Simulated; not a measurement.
# CH7ClSi2 (SMILES [SiH3]C[SiH2]Cl): methods side by side

CH7ClSi2: 11 atoms, total charge 0, spin state singlet. SMILES: `[SiH3]C[SiH2]Cl`. The shape is that of a PBE0-D4/def2-TZVP optimisation. This is one conformer, not always the lowest.

Quantity: the vertical ionisation energy (to the doublet cation), in eV. The values are calculated.

```tsv
level	kind	program	value (eV)	CPU time (all runs)
HF/def2-SVP	Hartree–Fock	unnamed code	10.57	37 s
SVWN5/def2-SVP	LDA	unnamed code	10.17	24 s
PBE/def2-SVP	GGA	unnamed code	10.09	40 s
r2SCAN/def2-SVP	meta-GGA	unnamed code	10.38	88 s
BHLYP/def2-SVP	global hybrid	unnamed code	10.82	43 s
CAM-B3LYP/def2-SVP	range-separated hybrid	unnamed code	10.79	50 s
wB97X/def2-SVP	range-separated hybrid	unnamed code	10.99	2.6 min
MP2/def2-SVP	perturbation theory	unnamed code	11.05	36 s
CCSD/def2-SVP	coupled cluster or CI	unnamed code	10.81	2.5 min
```

The values span 10.09 to 11.05 eV. Times are those of the runs behind each value, whatever else they computed, on shared processors: orders of magnitude only.

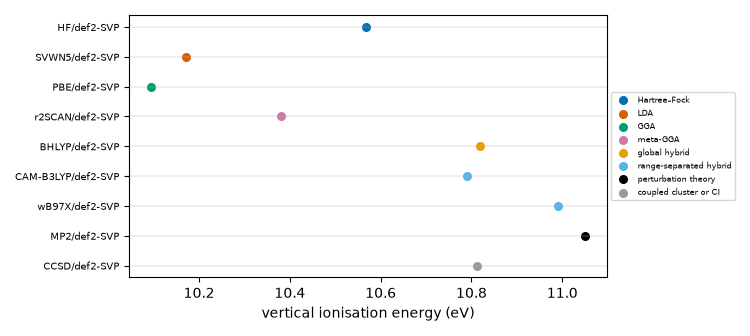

The values of the table, level by level.

Hardware for the timed runs behind this: one thread of Arm Neoverse V2. The hosts were shared with other jobs. The program was a development build.
